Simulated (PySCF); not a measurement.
```yaml
atoms:
  - { symbol: C, position_ang: [1.8102, 0.1317, -0.2052] }
  - { symbol: C, position_ang: [0.4946, -0.3580, 0.3819] }
  - { symbol: F, position_ang: [0.7784, -1.3147, 1.3480] }
  - { symbol: C, position_ang: [-0.4870, -0.9397, -0.6447] }
  - { symbol: C, position_ang: [-1.6749, -0.0391, -0.5742] }
  - { symbol: C, position_ang: [-1.5606, 0.9115, 0.3530] }
  - { symbol: C, position_ang: [-0.2737, 0.8134, 1.0465] }
  - { symbol: O, position_ang: [0.1507, 1.4991, 1.9381] }
  - { symbol: H, position_ang: [1.6177, 0.8717, -0.9774] }
  - { symbol: H, position_ang: [2.4041, 0.5866, 0.5844] }
  - { symbol: H, position_ang: [2.3623, -0.7049, -0.6279] }
  - { symbol: H, position_ang: [-0.0654, -0.9697, -1.6509] }
  - { symbol: H, position_ang: [-0.7581, -1.9611, -0.3670] }
  - { symbol: H, position_ang: [-2.5187, -0.1857, -1.2276] }
  - { symbol: H, position_ang: [-2.2840, 1.6670, 0.6010] }
```

Geometry: GFN2-xTB.

Computed with PySCF, PBE0/pcSseg-1, SCF density, gas phase, non-relativistic.

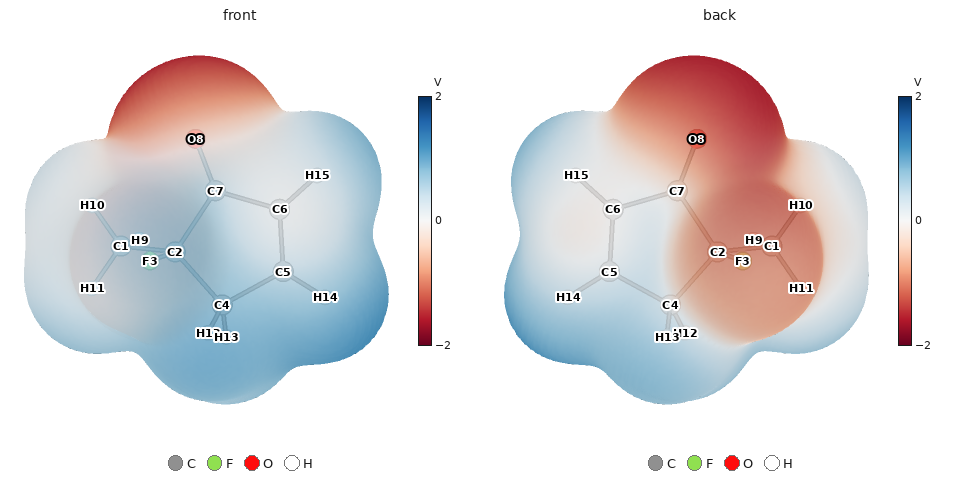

C6H7FO (SMILES C[C@]1(F)CC=CC1=O). The molecular electrostatic potential painted on the density surface at 0.001 e/bohr³, seen from the front and from behind; the colour scale runs from red (negative) to blue (positive).

Which sites attract a positive test charge, and which a negative one?

A positive charge is drawn to the negative regions and a negative charge to the positive ones. The most negative region (about −1.6 V, or −37 kcal/mol for a unit charge) lies over O8, the most positive (about +1.2 V, or +28 kcal/mol for a unit charge) over H14. O8 is a likely acceptor of a hydrogen bond.

Cost: the PBE0/pcSseg-1 NMR shielding run behind this (15 atoms in its input) took 46 s (wall time) on one thread (processor not recorded).
